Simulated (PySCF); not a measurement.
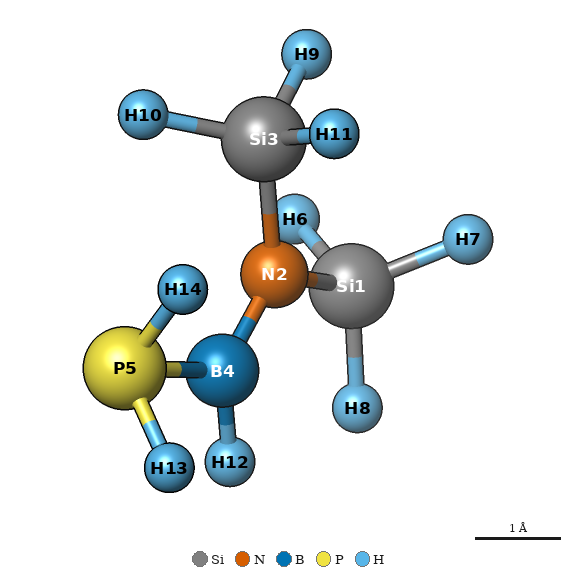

Computed geometry: PBE0-D3(BJ)/def2-SVP optimisation. No frequency run is at hand to confirm it as a minimum.

What is the geometry at Si3?

Answer. Si3 has 4 neighbours (N2 at 1.77, H9 at 1.49, H10 at 1.49, H11 at 1.49 Å); the arrangement is tetrahedral.

How are the neighbours of atom 1 arranged?

Answer. Si1 has 4 neighbours (N2 at 1.77, H6 at 1.49, H7 at 1.49, H8 at 1.49 Å); the arrangement is tetrahedral.

How are the neighbours of atom 5 arranged?

Answer. P5 has 3 neighbours (B4 at 1.92, H13 at 1.42, H14 at 1.43 Å); the arrangement is trigonal pyramidal.

What is the geometry at B4?

Answer. B4 has 3 neighbours (N2 at 1.42, P5 at 1.92, H12 at 1.21 Å); the arrangement is trigonal planar.

What is the dihedral angle Si3–N2–B4–P5?

Answer. 6° in size, that is syn (eclipsed).

Timing: the PBE0-D3(BJ)/def2-SVP geometry optimisation behind this (14 atoms in its input) took 63 s (wall time) on one thread of Arm Neoverse V2, with a peak memory of 0.5 GiB. The host was shared with other jobs, which can slow a run.
